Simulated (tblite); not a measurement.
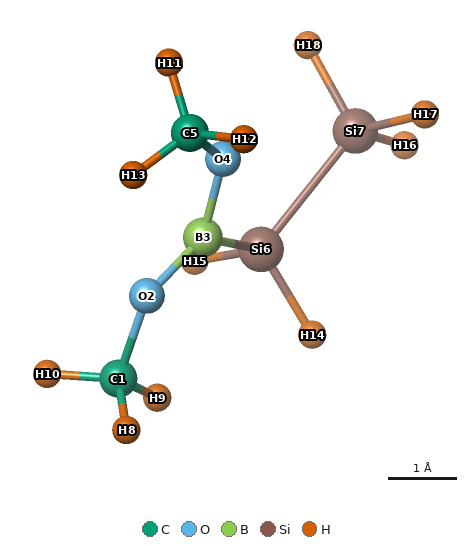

The structure (ball-and-stick view, seen at a tilt; atoms are numbered from 1 in the order of the input).

# Frequency calculation of C2H11BO2Si2

- system: C2H11BO2Si2
- method: GFN2-xTB harmonic vibrations, gas phase (tblite 0.8.0)

Input file
```
{"job": {"kind": "ir", "xc": "GFN2-xTB", "basis": "xTB"}, "charge": 0, "multiplicity": 1}
C     -2.746084    -0.177330     0.658892
O     -1.650164     0.689996     0.566378
B     -0.378963     0.303563     0.283019
O      0.573098     1.261045     0.197197
C      0.341755     2.642401     0.379611
Si     0.322837    -1.509910    -0.048623
Si     2.605892    -1.575539    -0.383807
H     -3.300098     0.062122     1.569287
H     -2.431296    -1.224528     0.688503
H     -3.399286    -0.025678    -0.204887
H      0.868218     3.181134    -0.410175
H      0.741173     2.946028     1.349934
H     -0.723948     2.869855     0.340907
H     -0.022743    -2.466398     1.029717
H     -0.346890    -2.165970    -1.195675
H      3.124628    -2.942481    -0.499999
H      3.370007    -0.961274     0.706427
H      3.034344    -0.894401    -1.609972
```

The first line tells a small driver script what to run in tblite; the rest is the geometry in Å.

Command:
```bash
OMP_NUM_THREADS=1 python <driver script> task.json out
```

The program's output
```
mode    cm-1     km/mol
  1     -32.7      0.10
  2       9.4      0.02
  3      24.9      0.26
  4      54.8      0.08
  5      63.8      0.13
  6     136.8      0.76
  7     159.3      1.32
  8     178.6      1.94
  9     190.8      4.76
 10     314.3     54.38
 11     342.6      5.61
 12     405.3     25.30
 13     407.4     13.11
 14     447.0     12.68
 15     492.8      8.44
 16     496.3      2.63
 17     601.4     13.42
 18     625.7      1.19
 19     665.4    691.05
 20     793.3    401.34
 21     820.4    127.79
 22     830.2    131.67
 23     861.8    185.04
 24     984.4     16.74
 25    1027.5     49.98
 26    1126.0      8.52
 27    1133.9     15.63
 28    1139.2      5.62
 29    1146.2     38.25
 30    1226.4    169.42
 31    1242.0    419.43
 32    1397.5      6.36
 33    1417.5     15.16
 34    1468.8      3.95
 35    1471.8      1.00
 36    1475.5      4.48
 37    1478.8      4.39
 38    2086.2    416.40
 39    2101.8    201.82
 40    2218.8    442.14
 41    2221.4    442.00
 42    2228.9    100.01
 43    2943.6     37.24
 44    2952.6     28.49
 45    2963.0     31.93
 46    2973.3     35.54
 47    2980.5     26.69
 48    2990.9     24.56
ZPE 331.074  H(298)-E 366.783  G(298)-E 229.978 kJ/mol  S 458.84 J/(mol K)
```

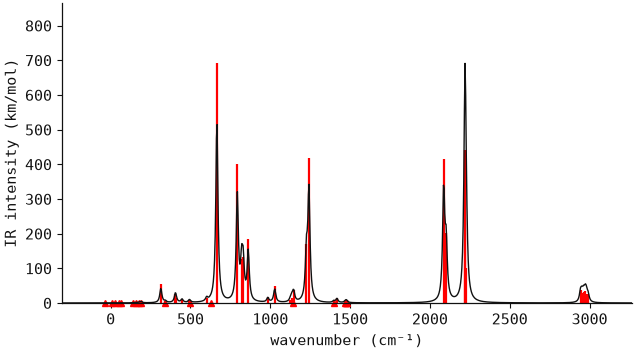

Harmonic infrared spectrum, unscaled: sticks (degenerate modes added up, dark ones marked on the axis) with a Lorentzian envelope of 16 cm⁻¹ full width, scaled to the tallest stick; imaginary modes are drawn at negative wavenumbers. 48 modes from 33i to 2991 cm⁻¹, 1 imaginary beyond 8i (33i cm⁻¹): not a clean minimum; so soft a mode can be a shallow saddle, an incomplete relaxation or noise of the force constants. The strongest line is at 665 cm⁻¹ (691 km/mol).

Summary

| quantity | value |
| --- | --- |
| outcome | converged |
| total energy | −619.4338 eV |
| zero-point energy | 79.1290 kcal/mol |
| hardware | 1 CPU thread, shared host |
| wall time | 0.78 s |
| peak memory | 0.19 GiB |

Hardware used: one thread of Arm Neoverse V1. The machine was shared with other jobs.
